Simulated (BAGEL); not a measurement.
# BSiPH5F (SMILES BP[SiH2]F): HF/cc-pVDZ (density fitting with qzvpp-jkfit)

What is the energy change on altering one bond length of BSiPH5F at HF/cc-pVDZ (density fitting with qzvpp-jkfit)? 

The calculation is run with BAGEL 1.2.2.

## 1. The structure to begin with

BSiPH5F: 9 atoms, total charge 0, spin state singlet. As SMILES, `BP[SiH2]F`. Geometry: relaxed at GFN2-xTB. This is one conformer, not always the lowest.

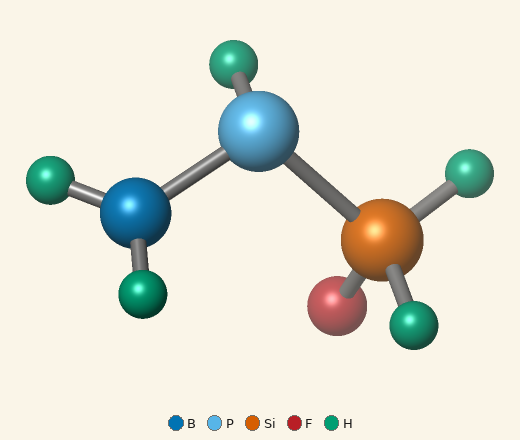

The structure, seen from a chosen angle (boron blue, phosphorus blue, silicon orange, fluorine red, hydrogen teal).

## 2. The energy at HF/cc-pVDZ (density fitting with qzvpp-jkfit)

input.json reads:

```json
{ "bagel": [

{
  "title": "molecule",
  "basis": "cc-pvdz.json",
  "df_basis": "qzvpp-jkfit",
  "angstrom": "true",
  "geometry": [
    { "atom": "B", "xyz": [      -0.532970,       1.197230,      -1.244430 ] },
    { "atom": "P", "xyz": [       0.725730,       0.892030,       0.046950 ] },
    { "atom": "Si", "xyz": [       0.085200,      -0.931350,       1.143990 ] },
    { "atom": "F", "xyz": [      -0.286140,      -2.169000,       0.174410 ] },
    { "atom": "H", "xyz": [      -0.216340,       1.421910,      -2.346040 ] },
    { "atom": "H", "xyz": [      -1.651250,       1.296760,      -0.913980 ] },
    { "atom": "H", "xyz": [       1.812790,       0.404740,      -0.650580 ] },
    { "atom": "H", "xyz": [      -1.146650,      -0.678830,       1.872860 ] },
    { "atom": "H", "xyz": [       1.209620,      -1.433490,       1.916820 ] }
  ]
},

{
  "title": "hf"
},

{
  "title": "print",
  "file": "orbitals.molden",
  "orbitals": "true"
}

]}
```

The basis set cc-pVDZ is read from a file made from the Basis Set Exchange's data (not shown).

The run is started by

```
$ BAGEL_NUM_THREADS=1 BAGEL input.json > input.out
```

The program printed:

```text
* using 1 threads per process

  ===============================================================
  ===============================================================

  *** Geometry ***

  { "atom" : "B", "xyz" : [     -1.007167,      2.262437,     -2.351632 ] },
  { "atom" : "P", "xyz" : [      1.371431,      1.685692,      0.088723 ] },
  { "atom" : "Si", "xyz" : [      0.161005,     -1.759996,      2.161828 ] },
  { "atom" : "F", "xyz" : [     -0.540726,     -4.098816,      0.329587 ] },
  { "atom" : "H", "xyz" : [     -0.408823,      2.687020,     -4.433373 ] },
  { "atom" : "H", "xyz" : [     -3.120410,      2.450521,     -1.727172 ] },
  { "atom" : "H", "xyz" : [      3.425677,      0.764848,     -1.229418 ] },
  { "atom" : "H", "xyz" : [     -2.166854,     -1.282803,      3.539192 ] },
  { "atom" : "H", "xyz" : [      2.285851,     -2.708904,      3.622265 ] },

  Number of auxiliary basis functions:      498

  Since a DF basis is specified, we compute 2- and 3-index integrals:
    o Being stored without compression. Storage requirement is 0.032 GB

  Number of basis functions:       89
  Number of electrons      :       48

    * METHOD: MOLECULE                             0.21

  *** RHF ***

  === Nuclear Repulsion ===
   202.8407729373

      * DIIS with orbital gradients will be used.

  === RHF iteration (cc-pvdz.json) ===
      0       -756.56012758          0.01324724           0.06
      1       -756.69070775          0.00774784           0.06
      2       -756.74528390          0.00155392           0.06
      3       -756.74815367          0.00044561           0.06
      4       -756.74837058          0.00014698           0.06
      5       -756.74841203          0.00004628           0.06
      6       -756.74841654          0.00001309           0.06
      7       -756.74841678          0.00000444           0.06
      8       -756.74841682          0.00000140           0.06
      9       -756.74841682          0.00000055           0.06
     10       -756.74841682          0.00000028           0.06
     11       -756.74841682          0.00000010           0.06
     12       -756.74841682          0.00000004           0.06
     13       -756.74841682          0.00000002           0.06
     14       -756.74841682          0.00000001           0.06
    * SCF iteration converged.

    * Permanent dipole moment:
           (   -0.181837,    -0.322385,    -0.266033) a.u.

    * METHOD: HF                                   1.04

    * METHOD: PRINT                                0.01

  ===============================================================
```

Run time: 1.4 s. Hardware: 1 thread of Arm Neoverse V2, shared host; peak memory 0.13 GiB.

## 3. The distorted shape

hf.json reads:

```json
{ "bagel" : [

{
  "title" : "molecule",
  "basis" : "cc-pvdz.json",
  "df_basis" : "qzvpp-jkfit",
  "angstrom" : "true",
  "geometry" : [
    { "atom" : "B", "xyz" : [    0.082996,    1.070962,   -1.608889 ] },
    { "atom" : "P", "xyz" : [    1.341696,    0.765762,   -0.317509 ] },
    { "atom" : "Si", "xyz" : [    0.701166,   -1.057618,    0.779531 ] },
    { "atom" : "F", "xyz" : [    0.329826,   -2.295268,   -0.190049 ] },
    { "atom" : "H", "xyz" : [    0.399626,    1.295642,   -2.710499 ] },
    { "atom" : "H", "xyz" : [   -1.035284,    1.170492,   -1.278439 ] },
    { "atom" : "H", "xyz" : [    2.428756,    0.278472,   -1.015039 ] },
    { "atom" : "H", "xyz" : [   -1.146650,   -0.678830,    1.872860 ] },
    { "atom" : "H", "xyz" : [    1.825586,   -1.559758,    1.552361 ] }
  ]
},
{
  "title" : "hf"
},
{
  "title" : "print",
  "file" : "orbitals.molden",
  "orbitals" : "true"
}

]}
```

The basis set cc-pVDZ is read from a file made from the Basis Set Exchange's data (not shown).

The run is started by

```
$ BAGEL_NUM_THREADS=1 BAGEL hf.json > hf.out
```

The program printed:

```text
* using 1 threads per process

  ===============================================================
  ===============================================================

  *** Geometry ***

  { "atom" : "B", "xyz" : [      0.156840,      2.023825,     -3.040360 ] },
  { "atom" : "P", "xyz" : [      2.535438,      1.447080,     -0.600005 ] },
  { "atom" : "Si", "xyz" : [      1.325012,     -1.998608,      1.473100 ] },
  { "atom" : "F", "xyz" : [      0.623281,     -4.337428,     -0.359141 ] },
  { "atom" : "H", "xyz" : [      0.755184,      2.448409,     -5.122101 ] },
  { "atom" : "H", "xyz" : [     -1.956403,      2.211909,     -2.415900 ] },
  { "atom" : "H", "xyz" : [      4.589684,      0.526236,     -1.918146 ] },
  { "atom" : "H", "xyz" : [     -2.166854,     -1.282803,      3.539192 ] },
  { "atom" : "H", "xyz" : [      3.449858,     -2.947515,      2.933537 ] },

  Number of auxiliary basis functions:      498

  Since a DF basis is specified, we compute 2- and 3-index integrals:
    o Being stored without compression. Storage requirement is 0.032 GB

  Number of basis functions:       89
  Number of electrons      :       48

    * METHOD: MOLECULE                             0.21

  *** RHF ***

  === Nuclear Repulsion ===
   200.1990047093

      * DIIS with orbital gradients will be used.

  === RHF iteration (cc-pvdz.json) ===
      0       -756.47880516          0.01327624           0.06
      1       -756.60789347          0.00801589           0.06
      2       -756.66679133          0.00157582           0.06
      3       -756.66989629          0.00047002           0.06
      4       -756.67014833          0.00015381           0.06
      5       -756.67019460          0.00004698           0.06
      6       -756.67019929          0.00001225           0.06
      7       -756.67019951          0.00000420           0.06
      8       -756.67019954          0.00000146           0.06
      9       -756.67019954          0.00000058           0.06
     10       -756.67019954          0.00000029           0.06
     11       -756.67019954          0.00000011           0.06
     12       -756.67019954          0.00000004           0.06
     13       -756.67019954          0.00000002           0.06
     14       -756.67019954          0.00000001           0.06
    * SCF iteration converged.

    * Permanent dipole moment:
           (   -0.597523,    -0.325001,     0.075145) a.u.

    * METHOD: HF                                   1.01

    * METHOD: PRINT                                0.01

  ===============================================================
```

Run time: 1.4 s. Hardware: 1 thread of Arm Neoverse V2, shared host; peak memory 0.13 GiB.

## 4. Outcome

At HF/cc-pVDZ (density fitting with qzvpp-jkfit):

| quantity | value |
| --- | --- |
| first shape: total energy | -756.74842 Eh |
| first shape: dipole moment | 1.16 D |
| first shape: HOMO energy | -10.11 eV |
| first shape: LUMO energy | 1.78 eV |
| first shape: HOMO–LUMO gap | 11.89 eV |
| distorted shape: total energy | -756.67020 Eh |
| distorted shape: dipole moment | 1.74 D |
| distorted shape: HOMO energy | -10.33 eV |
| distorted shape: LUMO energy | 1.58 eV |
| distorted shape: HOMO–LUMO gap | 11.92 eV |
| energy change with the Si3–H8 bond stretched from 1.453 to 2.180 Å | 2.128 eV |

What this shows: With the Si3–H8 bond stretched from 1.453 to 2.180 Å the energy rises by 2.13 eV (49 kcal/mol). The first shape isn't relaxed at this level, so the change isn't measured from a minimum.
